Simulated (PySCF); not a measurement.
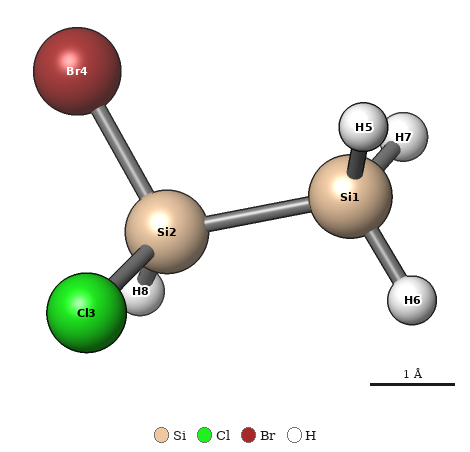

**Figure 1.** The input geometry (ball-and-stick view, seen at a tilt; atoms are numbered from 1 in the order of the input). Bond lengths as drawn: Br–Si 2.22 Å, Cl–Si 2.02 Å, H–Si 1.44 to 1.48 Å and Si–Si 2.30 Å.

Si2H4BrCl: geometry relaxation

- system: Si2H4BrCl
- method: PBE0-D3(BJ)/def2-SVP geometry optimisation, gas phase (PySCF 2.14.0)

## Log
```
step   0  E = -3614.50244595  max force = 0.020822
step   1  E = -3614.50763141  max force = 0.007256
step   2  E = -3614.50790289  max force = 0.002780
step   3  E = -3614.50795015  max force = 0.000396
step   4  E = -3614.50795618  max force = 0.000464
step   5  E = -3614.50795767  max force = 0.001331
step   6  E = -3614.50795668  max force = 0.001235
step   7  E = -3614.50796194  max force = 0.000349
optimisation converged
```

## Trajectory as extended XYZ (Å, eV, eV/Å), 8 frames, from step=0 to step=7
```
8
Properties=species:S:1:pos:R:3:forces:R:3 step=0 energy=-98355.62133
Si   -0.0023    1.0529   -0.6454   -0.5707   0.1771  -0.1388
Si   -0.0414   -0.9971    0.3926   -0.1920   0.2552   0.8874
Cl    1.7591   -1.9083    0.3445    1.0707  -0.3510  -0.2114
Br   -0.5702   -0.7342    2.5376   -0.0679   0.2626   0.2207
H     0.9304    1.9859   -0.0341    0.5726   0.3034   0.4407
H     0.3279    0.9148   -2.0612    0.2012  -0.1700  -0.6388
H    -1.3522    1.6576   -0.5644   -0.2903   0.0131   0.0711
H    -0.9963   -1.9907   -0.0220   -0.7237  -0.4904  -0.6309
8
Properties=species:S:1:pos:R:3:forces:R:3 step=1 energy=-98355.76243
Si   -0.6224    0.6421   -0.4975    0.0540  -0.0428   0.0863
Si   -0.5990   -1.3985    0.6550    0.2461  -0.0203  -0.1938
Cl    1.3048   -2.2489    0.5055   -0.3731   0.1456   0.0638
Br   -1.0939   -0.9596    2.7804    0.0231  -0.0363  -0.0207
H     0.3695    1.5440    0.1605   -0.0219   0.0042  -0.0239
H    -0.2688    0.4472   -1.9349    0.0104  -0.0257   0.0006
H    -1.9970    1.2148   -0.3924   -0.0092   0.0237   0.0053
H    -1.5947   -2.3820    0.1418    0.0707  -0.0484   0.0823
8
Properties=species:S:1:pos:R:3:forces:R:3 step=2 energy=-98355.76982
Si   -0.6217    0.6445   -0.4985   -0.0046  -0.0128   0.0249
Si   -0.6039   -1.3941    0.6479    0.1294  -0.0429  -0.0876
Cl    1.2893   -2.2392    0.5128   -0.1429   0.0724   0.0193
Br   -1.0917   -0.9644    2.7749   -0.0064   0.0032   0.0316
H     0.3702    1.5476    0.1550   -0.0025  -0.0028  -0.0042
H    -0.2646    0.4403   -1.9339    0.0050  -0.0134  -0.0015
H    -1.9945    1.2251   -0.3973    0.0079   0.0113  -0.0023
H    -1.5845   -2.4006    0.1573    0.0141  -0.0150   0.0199
8
Properties=species:S:1:pos:R:3:forces:R:3 step=3 energy=-98355.77110
Si   -0.6232    0.6432   -0.5003   -0.0159   0.0021  -0.0053
Si   -0.6066   -1.3925    0.6458    0.0162  -0.0204  -0.0001
Cl    1.2838   -2.2246    0.5180    0.0011   0.0142   0.0015
Br   -1.0940   -0.9619    2.7752   -0.0097   0.0072   0.0089
H     0.3717    1.5438    0.1513    0.0054  -0.0043   0.0016
H    -0.2626    0.4300   -1.9338    0.0011  -0.0046  -0.0015
H    -1.9922    1.2330   -0.4036    0.0055   0.0058  -0.0049
H    -1.5783   -2.4119    0.1658   -0.0036   0.0000  -0.0002
8
Properties=species:S:1:pos:R:3:forces:R:3 step=4 energy=-98355.77127
Si   -0.6246    0.6411   -0.5025   -0.0089   0.0017  -0.0084
Si   -0.6073   -1.3923    0.6473   -0.0152  -0.0031   0.0160
Cl    1.2856   -2.2155    0.5235    0.0239   0.0003   0.0009
Br   -1.0987   -0.9570    2.7757   -0.0069   0.0044  -0.0016
H     0.3731    1.5393    0.1481    0.0044  -0.0035   0.0003
H    -0.2625    0.4229   -1.9350   -0.0001  -0.0021  -0.0015
H    -1.9911    1.2368   -0.4089    0.0032   0.0023  -0.0038
H    -1.5758   -2.4162    0.1701   -0.0004  -0.0001  -0.0018
8
Properties=species:S:1:pos:R:3:forces:R:3 step=5 energy=-98355.77131
Si   -0.6283    0.6333   -0.5119    0.0131  -0.0032  -0.0100
Si   -0.6096   -1.3906    0.6551   -0.0684   0.0349   0.0340
Cl    1.2932   -2.1873    0.5474    0.0499  -0.0230   0.0039
Br   -1.1184   -0.9374    2.7772    0.0002  -0.0013  -0.0190
H     0.3785    1.5251    0.1345   -0.0001  -0.0001  -0.0045
H    -0.2624    0.3987   -1.9411   -0.0023   0.0018  -0.0012
H    -1.9874    1.2458   -0.4278   -0.0031  -0.0061   0.0003
H    -1.5670   -2.4284    0.1850    0.0106  -0.0029  -0.0034
8
Properties=species:S:1:pos:R:3:forces:R:3 step=6 energy=-98355.77128
Si   -0.6287    0.6282   -0.5187    0.0201  -0.0052  -0.0068
Si   -0.6115   -1.3884    0.6612   -0.0635   0.0387   0.0271
Cl    1.2970   -2.1742    0.5651    0.0386  -0.0227   0.0072
Br   -1.1316   -0.9230    2.7777    0.0017  -0.0017  -0.0189
H     0.3813    1.5188    0.1248   -0.0023   0.0016  -0.0066
H    -0.2611    0.3846   -1.9459   -0.0022   0.0012  -0.0009
H    -1.9851    1.2472   -0.4401   -0.0053  -0.0078   0.0016
H    -1.5617   -2.4340    0.1942    0.0129  -0.0040  -0.0028
8
Properties=species:S:1:pos:R:3:forces:R:3 step=7 energy=-98355.77142
Si   -0.6267    0.6239   -0.5254    0.0171  -0.0049   0.0005
Si   -0.6135   -1.3852    0.6678   -0.0123   0.0179   0.0010
Cl    1.2991   -2.1695    0.5832   -0.0050  -0.0040   0.0115
Br   -1.1435   -0.9081    2.7777   -0.0012   0.0017  -0.0053
H     0.3828    1.5168    0.1155   -0.0034   0.0025  -0.0072
H    -0.2578    0.3741   -1.9511   -0.0005  -0.0029  -0.0009
H    -1.9833    1.2431   -0.4512   -0.0043  -0.0055   0.0011
H    -1.5585   -2.4359    0.2018    0.0097  -0.0049  -0.0008
```

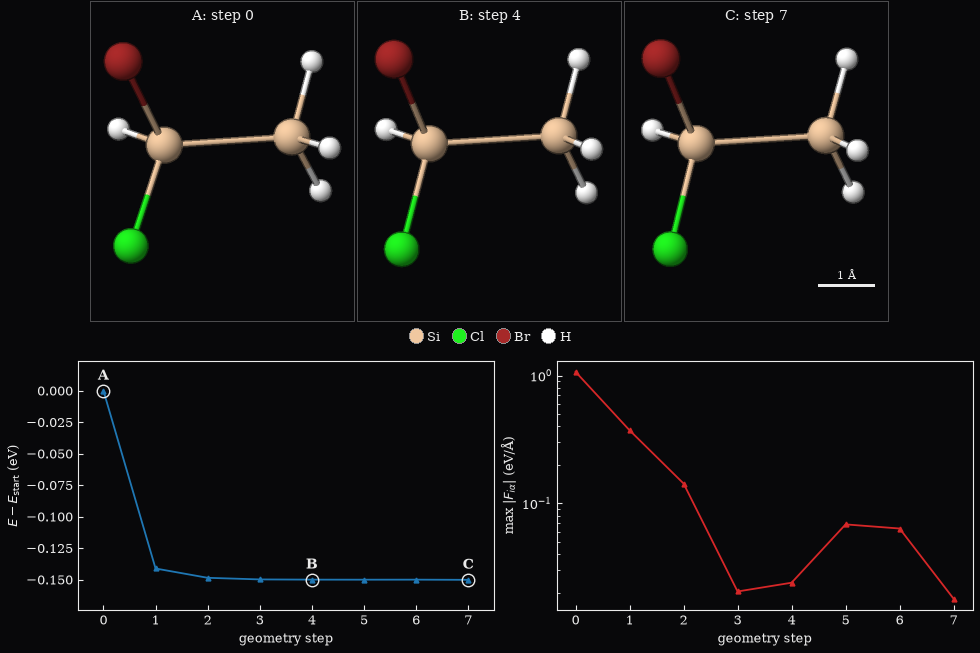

**Figure 2.** Frames of the relaxation (ball-and-stick view, seen at a tilt) above the curves, on which the letters mark them (steps are counted from 0).

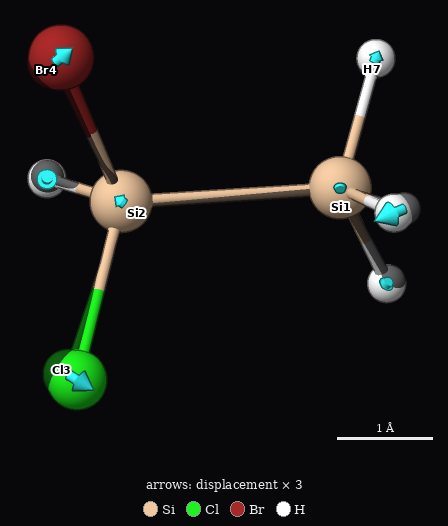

**Figure 3.** Start (faint) and end (solid) with the displacements as teal arrows, magnified 3 times (ball-and-stick view, seen at a tilt). The two geometries are laid on each other by the best rigid fit. The largest move after the best rigid fit is that of H5, 0.13 Å. Largest moves by element: H 0.13 Å, Cl 0.12 Å, Br 0.09 Å, Si 0.05 Å. Among the contacts that change: Si2–Cl3 2.019 → 2.069 Å, Si2–H8 1.439 → 1.488 Å, Si1–Si2 2.298 → 2.337 Å, Si1–H5 1.454 → 1.492 Å. Among the angles that change: Si2–Si1–H5 113.2° → 106.9°, Br4–Si2–H8 101.6° → 107.3°, Si1–Si2–Cl3 112.1° → 108.1°. Over 7 geometry steps the energy falls by 0.150 eV. Largest force component: 1.1 eV/Å at the start, 0.018 eV/Å at the end. (Atoms are counted from 1 in the order of the input.)

The run was set up as follows.

## Input file
```
{"job": {"xc": "PBE0", "basis": "def2-SVP", "d3": "d3bj", "grid": 1, "shake": 0.01, "kind": "geom"}, "charge": 0, "multiplicity": 1}
Si    -0.002310     1.052940    -0.645450
Si    -0.041370    -0.997080     0.392610
Cl     1.759140    -1.908350     0.344520
Br    -0.570150    -0.734220     2.537600
H      0.930390     1.985920    -0.034110
H      0.327940     0.914760    -2.061250
H     -1.352200     1.657560    -0.564400
H     -0.996300    -1.990670    -0.021990
```

The first line tells a small driver script what to run in PySCF; the rest is the geometry in Å.

Command:
```bash
OMP_NUM_THREADS=1 python <driver script> task.json out
```

## Key numbers

```json
{"quantity": "outcome", "value": "converged"}
{"quantity": "total energy", "value": "−3614.507962 hartree"}
{"quantity": "dipole moment", "value": "1.57 D"}
{"quantity": "point group", "value": "C1"}
{"quantity": "hardware", "value": "1 CPU thread, shared host"}
{"quantity": "wall time", "value": "41 s"}
{"quantity": "peak memory", "value": "0.45 GiB"}
```

Hardware used: one thread of Arm Neoverse V1. The machine was shared with other jobs.
